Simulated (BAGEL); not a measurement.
**BNH2Cl2 (SMILES NB(Cl)Cl) at 4 levels**

We compute a comparison of 4 runs (B3LYP/6-31G*, B3LYP/def2-SVPD, PBE0/def2-SVPD, RI-MP2/def2-SVPD) of BNH2Cl2. 

Program for the calculation: BAGEL 1.2.2.

### 1 The structure to begin with

BNH2Cl2: 6 atoms, total charge 0, spin state singlet. SMILES: `NB(Cl)Cl`. Geometry: relaxed at PBE0-D4/def2-TZVP.

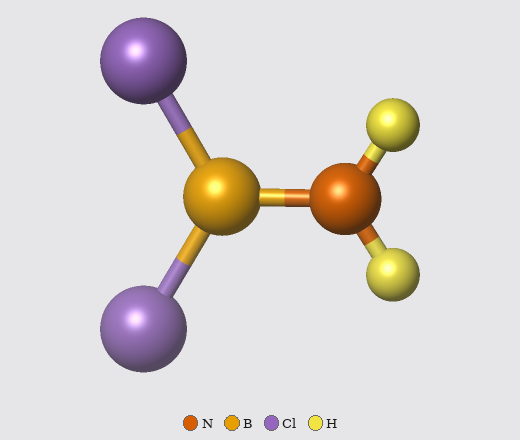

Viewed from a chosen angle; nitrogen orange, boron amber, chlorine purple, hydrogen yellow.

### 2 The energy at B3LYP/6-31G(d) (density fitting with qzvpp-jkfit, spherical functions) (run 1)

input.json reads:

```json
{ "bagel" : [

{
  "title" : "molecule",
  "basis" : "6-31gs.json",
  "df_basis" : "qzvpp-jkfit",
  "angstrom" : true,
  "geometry" : [
    { "atom" : "N", "xyz" : [       0.479500,       0.537500,       0.353200 ] },
    { "atom" : "B", "xyz" : [      -0.329000,      -0.400500,      -0.264400 ] },
    { "atom" : "Cl", "xyz" : [      -2.038200,      -0.065500,      -0.525000 ] },
    { "atom" : "Cl", "xyz" : [       0.342900,      -1.939100,      -0.796300 ] },
    { "atom" : "H", "xyz" : [       1.458300,       0.378700,       0.517300 ] },
    { "atom" : "H", "xyz" : [       0.128700,       1.425000,       0.668800 ] }
  ]
},

{ "title" : "ks", "xc_func" : "b3lyp" },

{ "title" : "print", "file" : "orbitals.molden", "orbitals" : true }

]}
```

The basis set 6-31G* is read from a file made from the Basis Set Exchange's data (not shown).

Launch:

```console
$ BAGEL_NUM_THREADS=1 BAGEL input.json > input.out
```

The log of the run:

```text
* using 1 threads per process

  ===============================================================
  ===============================================================

  *** Geometry ***

  { "atom" : "N", "xyz" : [      0.906124,      1.015728,      0.667451 ] },
  { "atom" : "B", "xyz" : [     -0.621720,     -0.756835,     -0.499644 ] },
  { "atom" : "Cl", "xyz" : [     -3.851640,     -0.123777,     -0.992106 ] },
  { "atom" : "Cl", "xyz" : [      0.647987,     -3.664368,     -1.504789 ] },
  { "atom" : "H", "xyz" : [      2.755788,      0.715639,      0.977555 ] },
  { "atom" : "H", "xyz" : [      0.243208,      2.692860,      1.263849 ] },

  Number of auxiliary basis functions:      444

  Since a DF basis is specified, we compute 2- and 3-index integrals:
    o Being stored without compression. Storage requirement is 0.016 GB

  Number of basis functions:       68
  Number of electrons      :       48

    * METHOD: MOLECULE                             0.18

  *** Kohn-Sham DFT ***

    * Removing 10949 points whose weight is below 1.00e-10
    * Grid points: 78487

  === Nuclear Repulsion ===
   182.1343567586

       - DIIS with orbital gradients will be used.

  === KS iteration (b3lyp / 6-31gs.json) ===
      0       -976.72021591          0.12955968           0.22
      1       -931.06067562          0.19050085           0.21
      2       -966.45895832          0.12970207           0.23
      3       -986.33427492          0.15391503           0.22
      4      -1001.02765347          0.02472534           0.21
      5      -1000.50563613          0.04381934           0.22
      6      -1000.79903662          0.03482664           0.23
      7      -1001.11564681          0.02255860           0.22
      8      -1001.31299036          0.00644151           0.23
      9      -1001.32492375          0.00149291           0.23
     10      -1001.32582554          0.00034755           0.22
     11      -1001.32594672          0.00006526           0.22
     12      -1001.32594819          0.00001345           0.24
     13      -1001.32594825          0.00000279           0.22
     14      -1001.32594826          0.00000086           0.22
     15      -1001.32594826          0.00000060           0.22
     16      -1001.32594826          0.00000006           0.22
     17      -1001.32594826          0.00000002           0.20
     18      -1001.32594826          0.00000001           0.22
    * SCF iteration converged.

    * Permanent dipole moment:
           (   -0.728146,    -0.845021,    -0.556305) a.u.

    * METHOD: KS                                   4.43

    * METHOD: PRINT                                0.01

  ===============================================================
```

It took 4.8 s on 1 thread of Arm Neoverse V2, shared host; peak memory 0.29 GiB.

### 3 The energy at B3LYP/def2-SVPD (density fitting with qzvpp-jkfit) (run 2)

input.json reads:

```json
{ "bagel": [

{
  "title": "molecule",
  "basis": "def2-svpd.json",
  "df_basis": "qzvpp-jkfit",
  "angstrom": true,
  "geometry": [
    { "atom": "N", "xyz": [       0.479500,       0.537500,       0.353200 ] },
    { "atom": "B", "xyz": [      -0.329000,      -0.400500,      -0.264400 ] },
    { "atom": "Cl", "xyz": [      -2.038200,      -0.065500,      -0.525000 ] },
    { "atom": "Cl", "xyz": [       0.342900,      -1.939100,      -0.796300 ] },
    { "atom": "H", "xyz": [       1.458300,       0.378700,       0.517300 ] },
    { "atom": "H", "xyz": [       0.128700,       1.425000,       0.668800 ] }
  ]
},

{
  "title": "ks",
  "xc_func": "b3lyp"
},

{
  "title": "print",
  "file": "orbitals.molden",
  "orbitals": true
}

]}
```

The basis set def2-SVPD is read from a file made from the Basis Set Exchange's data (not shown).

Launch:

```console
$ BAGEL_NUM_THREADS=1 BAGEL input.json > input.out
```

The log of the run:

```text
* using 1 threads per process

  ===============================================================
  ===============================================================

  *** Geometry ***

  { "atom" : "N", "xyz" : [      0.906124,      1.015728,      0.667451 ] },
  { "atom" : "B", "xyz" : [     -0.621720,     -0.756835,     -0.499644 ] },
  { "atom" : "Cl", "xyz" : [     -3.851640,     -0.123777,     -0.992106 ] },
  { "atom" : "Cl", "xyz" : [      0.647987,     -3.664368,     -1.504789 ] },
  { "atom" : "H", "xyz" : [      2.755788,      0.715639,      0.977555 ] },
  { "atom" : "H", "xyz" : [      0.243208,      2.692860,      1.263849 ] },

  Number of auxiliary basis functions:      444

  Since a DF basis is specified, we compute 2- and 3-index integrals:
    o Being stored without compression. Storage requirement is 0.043 GB

  Number of basis functions:      110
  Number of electrons      :       48

    * METHOD: MOLECULE                             0.19

  *** Kohn-Sham DFT ***

    * Removing 10949 points whose weight is below 1.00e-10
    * Grid points: 78487

  === Nuclear Repulsion ===
   182.1343567586

       - DIIS with orbital gradients will be used.

  === KS iteration (b3lyp / def2-svpd.json) ===
      0       -973.43748086          0.08225486           0.39
      1       -934.35430341          0.16389383           0.39
      2       -967.88083446          0.09353725           0.38
      3       -961.63155702          0.21560993           0.39
      4       -978.04466035          0.15795943           0.38
      5       -990.97681754          0.12459340           0.38
      6       -991.01342232          0.12131501           0.36
      7       -963.14878152          0.20804680           0.37
      8       -974.39823130          0.09518931           0.38
      9       -977.61049187          0.15085338           0.39
[... 22 lines of this table left out ...]
     32      -1001.04930490          0.00000008           0.40
     33      -1001.04930490          0.00000003           0.38
     34      -1001.04930490          0.00000001           0.39
     35      -1001.04930490          0.00000000           0.37
    * SCF iteration converged.

    * Permanent dipole moment:
           (   -0.647454,    -0.751392,    -0.494653) a.u.

    * METHOD: KS                                  14.16

    * METHOD: PRINT                                0.02

  ===============================================================
```

Wall time 15 s (1 thread of Arm Neoverse V2, shared host); peak memory 0.41 GiB.

Run 3 isn't shown in full; the table further down has it.

### 4 A single-point energy at RI-MP2/def2-SVPD (density fitting with qzvpp-jkfit) (run 4)

mp2.json reads:

```json
{ "bagel": [

{
  "title": "molecule",
  "basis": "def2-svpd.json",
  "df_basis": "qzvpp-jkfit",
  "angstrom": true,
  "geometry": [
    { "atom": "N", "xyz": [    0.479500,    0.537500,    0.353200 ] },
    { "atom": "B", "xyz": [   -0.329000,   -0.400500,   -0.264400 ] },
    { "atom": "Cl", "xyz": [   -2.038200,   -0.065500,   -0.525000 ] },
    { "atom": "Cl", "xyz": [    0.342900,   -1.939100,   -0.796300 ] },
    { "atom": "H", "xyz": [    1.458300,    0.378700,    0.517300 ] },
    { "atom": "H", "xyz": [    0.128700,    1.425000,    0.668800 ] }
  ]
},
{ "title": "hf" },
{ "title": "mp2", "ncore": 12 }

]}
```

The basis set def2-SVPD is read from a file made from the Basis Set Exchange's data (not shown).

Launch:

```console
$ BAGEL_NUM_THREADS=1 BAGEL mp2.json > mp2.out
```

The log of the run:

```text
* using 1 threads per process

  ===============================================================
  ===============================================================

  *** Geometry ***

  { "atom" : "N", "xyz" : [      0.906124,      1.015728,      0.667451 ] },
  { "atom" : "B", "xyz" : [     -0.621720,     -0.756835,     -0.499644 ] },
  { "atom" : "Cl", "xyz" : [     -3.851640,     -0.123777,     -0.992106 ] },
  { "atom" : "Cl", "xyz" : [      0.647987,     -3.664368,     -1.504789 ] },
  { "atom" : "H", "xyz" : [      2.755788,      0.715639,      0.977555 ] },
  { "atom" : "H", "xyz" : [      0.243208,      2.692860,      1.263849 ] },

  Number of auxiliary basis functions:      444

  Since a DF basis is specified, we compute 2- and 3-index integrals:
    o Being stored without compression. Storage requirement is 0.043 GB

  Number of basis functions:      110
  Number of electrons      :       48

    * METHOD: MOLECULE                             0.20

  *** RHF ***

  === Nuclear Repulsion ===
   182.1343567586

      * DIIS with orbital gradients will be used.

  === RHF iteration (def2-svpd.json) ===
      0       -998.96252677          0.01400345           0.10
      1       -999.07937829          0.00825133           0.10
      2       -999.10868125          0.00125305           0.09
      3       -999.11000941          0.00025533           0.09
      4       -999.11008212          0.00007028           0.10
      5       -999.11008764          0.00002430           0.10
      6       -999.11008827          0.00001072           0.10
      7       -999.11008840          0.00000219           0.10
      8       -999.11008841          0.00000057           0.10
      9       -999.11008841          0.00000017           0.10
     10       -999.11008841          0.00000005           0.09
     11       -999.11008841          0.00000002           0.09
     12       -999.11008841          0.00000001           0.10
    * SCF iteration converged.

    * Permanent dipole moment:
           (   -0.654066,    -0.759062,    -0.499715) a.u.

    * METHOD: HF                                   1.46

  *** RHF ***

  === Nuclear Repulsion ===
   182.1343567586

      * DIIS with orbital gradients will be used.

  === RHF iteration (def2-svpd.json) ===
      0       -999.11008841          0.00000000           0.10
    * SCF iteration converged.

    * Permanent dipole moment:
           (   -0.654067,    -0.759062,    -0.499715) a.u.

  === DF-MP2 calculation ===

    * freezing 12 orbitals
    * 3-index integral transformation done
    * assembly done

      MP2 correlation energy:   -0.5547354072      0.06

      MP2 total energy:       -999.6648238143

    * METHOD: MP2                                  0.27

  ===============================================================
```

Wall time 2.1 s (1 thread of Arm Neoverse V2, shared host); peak memory 0.14 GiB.

### 5 All runs side by side

```
run                                                                 level  frozen core orbitals   energy (Eh)  dipole moment (D)  HOMO energy (eV)  LUMO energy (eV)  wall time
  1  B3LYP/6-31G* (density fitting with qzvpp-jkfit, spherical functions)                     –  -1001.325948               3.17             -8.10              0.28      4.8 s
  2                    B3LYP/def2-SVPD (density fitting with qzvpp-jkfit)                     –  -1001.049305               2.82             -8.43             -0.29       15 s
  3                     PBE0/def2-SVPD (density fitting with qzvpp-jkfit)                     –  -1000.619460               2.86             -8.70             -0.03       14 s
  4                   RI-MP2/def2-SVPD (density fitting with qzvpp-jkfit)                    12   -999.664824                  –                 –                 –      2.1 s
```

### 6 Results

| quantity | value |
| --- | --- |
| run 4: total energy | -999.66482 Eh |
| run 4: correlation energy (12 core orbitals frozen) | -554.7 mEh |

What this shows: Over runs 1, 2, 3 the dipole moment (its size) runs from 2.82 D (B3LYP/def2-SVPD) to 3.17 D (B3LYP/6-31G*). Over runs 1, 2, 3 the HOMO–LUMO gap runs from 8.14 eV (B3LYP/def2-SVPD) to 8.67 eV (PBE0/def2-SVPD). Totals of different functionals can't be ranked against each other. All runs together took 35 s, the longest 15 s.
